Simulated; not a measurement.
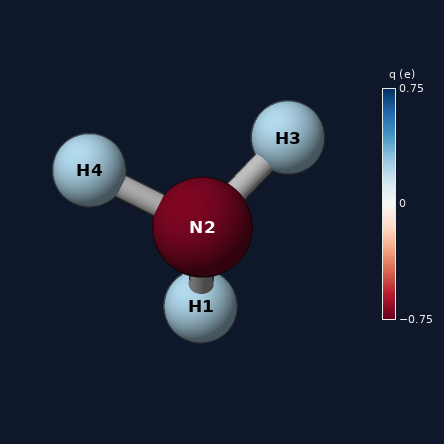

Atoms are coloured by their Mulliken charges. The geometry was computed by an optimisation with PBE0-D4/def2-TZVP. Level of theory: RKS PBE0-D4/def2-TZVP.

List the Mulliken charges.

```csv
atom,value (e)
H1,0.23
N2,−0.70
H3,0.23
H4,0.23
```

Mulliken values depend strongly on the basis set and can even reverse the polarity of a bond.

Time and hardware: the PBE0-D4/def2-TZVP vibrational analysis behind this (4 atoms in its input) took 2.1 s (wall time) on 4 threads of Arm Neoverse V2. The host was shared with other jobs. The program was a development build.
